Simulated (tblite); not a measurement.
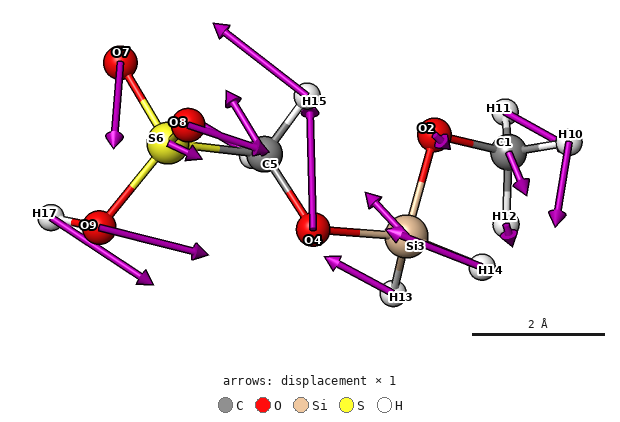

A relaxation of C$_{2}$H$_{8}$O$_{5}$SSi. The starting structure is drawn; purple arrows show the displacements, at their true length. The two geometries are superimposed by the best rigid fit.

The picture is a ball-and-stick view, seen at a tilt.

All numbers below come from tblite, GFN2-xTB geometry optimisation, gas phase. 

What happened in the run?

Answer. The largest move after the best rigid fit is that of an O atom, 2.29 Å. Largest moves by element: O 2.29 Å, H 1.90 Å, C 1.22 Å, Si 0.96 Å, S 0.60 Å. Some distances before and after: S–Si 4.189 → 3.070 Å, O–Si 1.733 → 1.614 Å, O–S 1.524 → 1.421 Å, O–Si 1.709 → 1.628 Å. Among the angles between lasting bonds that change: C–O–Si 104.3° → 125.3°, O–Si–O 111.1° → 94.5°, Si–O–C 110.5° → 125.2°. Among other motions, groups turn about O–Si by about 155°, C–O by about 140°, C–O by about 40°. After 284 geometry steps the energy has fallen by 49.7 kcal/mol. The run took 1.6 s on 1 thread of AMD EPYC 9B45, on a shared host.
